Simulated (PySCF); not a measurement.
## Run report: C3H6ClNO, excited-state calculation

System: C3H6ClNO (3-chloropropionamide), SMILES NC(=O)CCCl.
Method: TDA PW91/def2-SVPD, vertical, gas phase, core orbitals frozen in the response (PySCF 2.14.0).

The geometry comes from this level: GFN2-xTB. It belongs to a series of runs on one base structure; here: PW91/def2-SVPD; 1 states, TDA; damp 0.3.

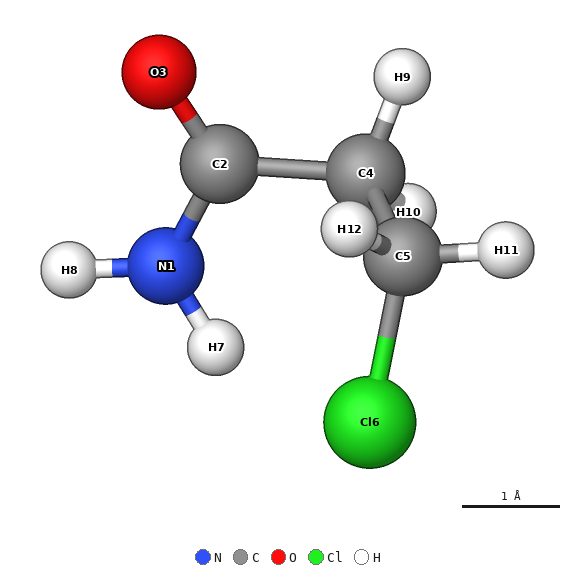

**Figure 1.** The structure (ball-and-stick view, seen at a tilt; atoms are numbered from 1 in the order of the input). Bond lengths as drawn: C–C 1.52 to 1.53 Å, C–Cl 1.79 Å, C–H 1.09 Å, C–N 1.35 Å, C–O 1.21 Å and H–N 1.01 Å.

Input file
```
{"job": {"kind": "uv", "xc": "PW91", "basis": "def2-SVPD", "nstates": 1, "ntriplets": 0, "tda": true, "scf": {"damp": 0.3}}, "charge": 0, "multiplicity": 1}
N      1.603975     0.691284     0.363553
C      1.003713    -0.516344     0.309596
O      1.433947    -1.495596     0.873149
C     -0.260295    -0.545827    -0.548603
C     -1.463977    -0.009057     0.212960
Cl    -1.355912     1.758084     0.456120
H      1.136408     1.517861     0.031012
H      2.392930     0.803819     0.979543
H     -0.461341    -1.587345    -0.805132
H     -0.107083     0.025947    -1.464572
H     -2.386225    -0.182636    -0.342007
H     -1.534941    -0.460877     1.202512
```

The first line tells a small driver script what to run in PySCF; the rest is the geometry in Å.

Command:
```bash
OMP_NUM_THREADS=1 python <driver script> task.json out
```

The program's output
```
damping 0.30 in the first 6 cycles
final grid: 99808 points
cycle   1  E = -707.5583351733  dE =  6.986e-01  |g| = 8.937e-01  |ddm| = 4.714e+00
cycle   2  E = -707.2833942332  dE =  2.749e-01  |g| = 1.466e+00  |ddm| = 2.649e+00
cycle   3  E = -706.9931296753  dE =  2.903e-01  |g| = 1.905e+00  |ddm| = 3.271e+00
cycle   4  E = -703.9679597834  dE =  3.025e+00  |g| = 3.394e+00  |ddm| = 1.749e+01
cycle   5  E = -699.7336376836  dE =  4.234e+00  |g| = 5.177e+00  |ddm| = 2.011e+01
cycle   6  E = -667.3709223830  dE =  3.236e+01  |g| = 8.211e+00  |ddm| = 2.679e+01
cycle   7  E = -553.3998440266  dE =  1.140e+02  |g| = 2.031e+01  |ddm| = 7.024e+01
cycle   8  E = -637.4922342021  dE = -8.409e+01  |g| = 1.176e+01  |ddm| = 6.108e+01
cycle   9  E = -693.9632546497  dE = -5.647e+01  |g| = 6.260e+00  |ddm| = 3.701e+01
cycle  10  E = -706.7230700110  dE = -1.276e+01  |g| = 1.950e+00  |ddm| = 3.238e+01
cycle  11  E = -703.2000064112  dE =  3.523e+00  |g| = 3.166e+00  |ddm| = 1.350e+01
cycle  12  E = -707.5239708978  dE = -4.324e+00  |g| = 8.302e-01  |ddm| = 1.311e+01
cycle  13  E = -707.6213501720  dE = -9.738e-02  |g| = 6.843e-01  |ddm| = 2.012e+00
cycle  14  E = -707.7206401432  dE = -9.929e-02  |g| = 1.736e-01  |ddm| = 8.231e-01
cycle  15  E = -707.7221361226  dE = -1.496e-03  |g| = 1.625e-01  |ddm| = 4.034e-01
cycle  16  E = -707.7272597914  dE = -5.124e-03  |g| = 3.357e-02  |ddm| = 2.177e-01
cycle  17  E = -707.7274962176  dE = -2.364e-04  |g| = 1.031e-02  |ddm| = 5.949e-02
cycle  18  E = -707.7275215259  dE = -2.531e-05  |g| = 3.193e-03  |ddm| = 1.906e-02
cycle  19  E = -707.7275241766  dE = -2.651e-06  |g| = 7.746e-04  |ddm| = 6.051e-03
cycle  20  E = -707.7275243445  dE = -1.679e-07  |g| = 1.279e-04  |ddm| = 1.846e-03
cycle  21  E = -707.7275243464  dE = -1.890e-09  |g| = 1.021e-04  |ddm| = 4.021e-04
cycle  22  E = -707.7275243488  dE = -2.416e-09  |g| = 3.623e-05  |ddm| = 1.738e-04
cycle  23  E = -707.7275243490  dE = -2.306e-10  |g| = 1.780e-05  |ddm| = 5.671e-05
converged SCF energy = -707.7275243490

Static polarisability (au): isotropic 64.815, principal 52.831 66.673 74.942

Singlet excitations
state   eV       nm        f      main configurations
  1   5.0666    244.7   0.00103   H->L 0.87, H->L+1 0.12
```

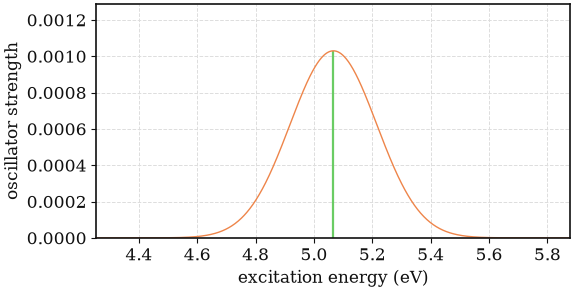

**Figure 2.** Computed excitations as sticks (degenerate states added up, dark ones marked on the axis), with a Gaussian envelope of 0.35 eV full width at half maximum, scaled to the tallest. Of the 1 states the lowest lies at 5.07 eV (f = 0.001); the strongest line is at 5.07 eV, or 245 nm (f = 0.001).

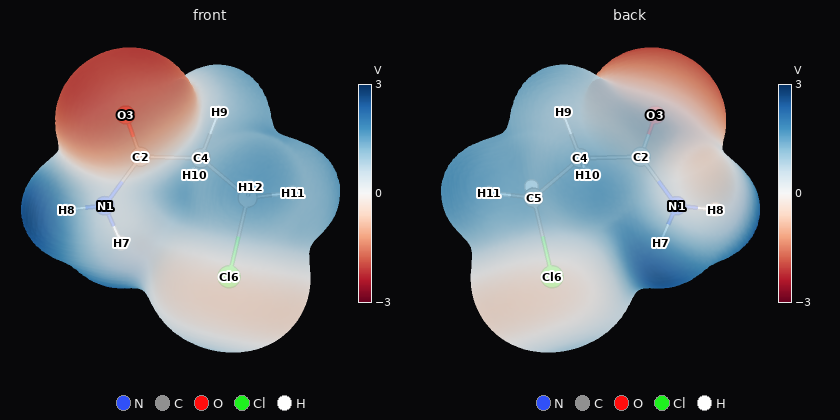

**Figure 3.** The electrostatic potential painted on the density surface at 0.004 e/bohr³, seen face on and from behind; red is negative and blue positive. Its dipole moment is 2.40 D.

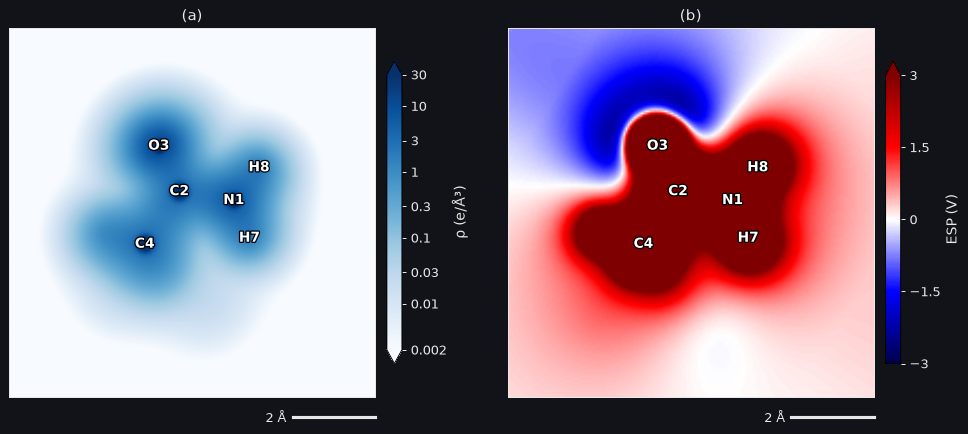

**Figure 4.** (a) total electron density; (b) molecular electrostatic potential on the plane of atoms O3, C2 and C4. The section cuts through N, C, O and H sites. C–O (1.21 Å): ρ at the midpoint is about 3.3 e/Å³. C–C (1.53 Å): ρ at the midpoint is about 1.7 e/Å³.

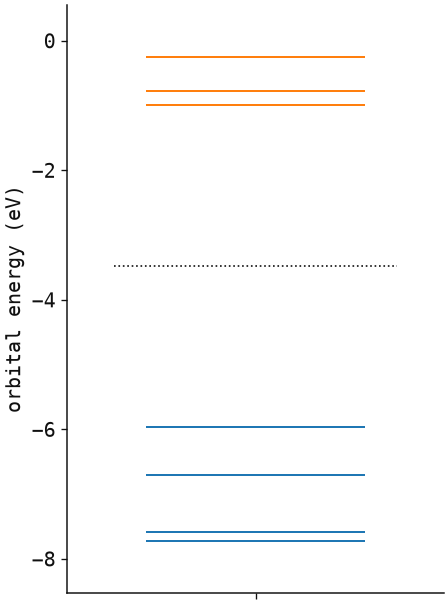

**Figure 5.** Orbital energies near the frontier; the dotted line parts filled from empty levels, and levels within 0.02 eV of each other stand side by side. Highest filled −5.97 eV, lowest empty −0.99 eV, 4.98 eV apart.

Key numbers

- outcome: converged
- total energy: −707.727524 hartree
- HOMO: −5.97 eV
- LUMO: −0.99 eV
- dipole moment: 2.40 D
- mean polarisability: 64.82 a.u.
- lowest excitation: 5.07 eV
- hardware: 1 CPU thread, shared host
- wall time: 36 s
- peak memory: 0.5 GiB

Notes

Settings chosen away from the usual ones: PW91/def2-SVPD; 1 states, TDA; damp 0.3.

Hardware used: one thread of Arm Neoverse V2. The machine was shared with other jobs.
